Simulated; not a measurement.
# Layer-resolved density of states of 2H-MoSSe monolayer

The density of states of 2H-MoSSe monolayer, projected onto the atoms of each layer (PBE-D3(BJ), 54 × 54 k-points in the plane). Symbols along the top name the layers, the dashed line is the valence edge. The brightest or darkest 1 % of values share one colour.

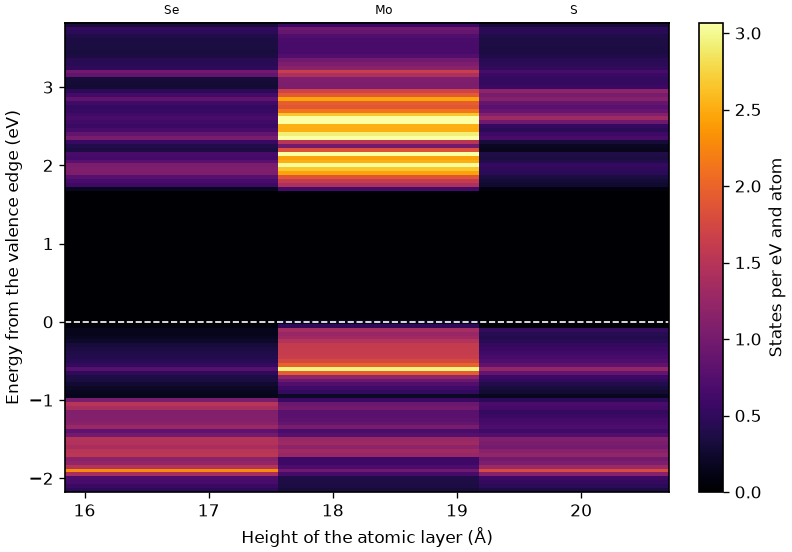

On this mesh of k-points the gap is 1.67 eV, and no layer has states in it. In the top 1 eV of the valence band the Mo layer at 18.4 Å has the most states per atom (1.21 per eV), in the lowest 1 eV of the conduction band the Mo layer at 18.4 Å (2.25). The sheet is a model: the run doesn't tell whether it can be made.

Unless a measurement is named, the values are calculated.

The run (SCF, bands and DOS, PBE-D3(BJ), MoSeS, 3 atoms, k-mesh 54×54×1, cutoff 420 eV) took 64 s on 4 threads of AMD EPYC 9R45 (Zen 5), shared host.
